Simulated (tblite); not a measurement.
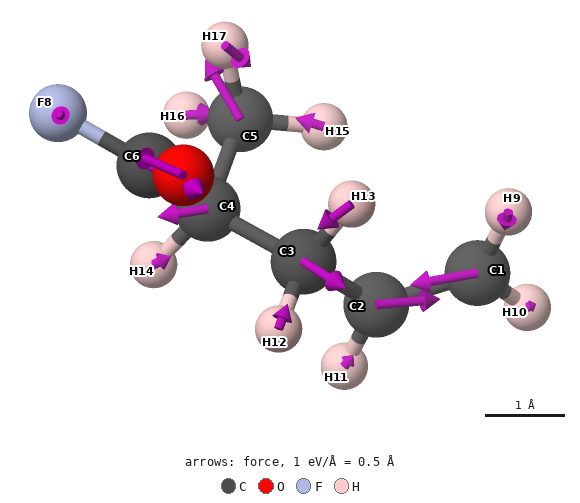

Starting geometry of C6H9FO with the computed forces as purple arrows. Style: ball-and-stick. Shown from a free direction.

All numbers below come from tblite 0.8.0, GFN2-xTB geometry optimisation, gas phase. 

What follows when this structure is relaxed?

Answer. It isn't relaxed: the largest force vector, on a C atom, is 3.04 eV/Å. The final displacements have little in common with the starting forces (cosine between the two patterns 0.20). After 73 geometry steps the energy has fallen by 52.6 kJ/mol. An H atom moves most after the best rigid fit: 0.74 Å. Largest moves by element: H 0.74 Å, F 0.60 Å, O 0.41 Å, C 0.17 Å. Among the contacts that change: C–H 1.128 → 1.091 Å, C–O 1.216 → 1.179 Å, C–C 1.351 → 1.319 Å, C–C 1.502 → 1.534 Å. Among the angles between lasting bonds that change: C–C–F 120.7° → 110.6°, C–C–O 121.5° → 130.6°, C–C–C 105.2° → 110.3°. Among other motions, groups turn about C–C by about 45°.
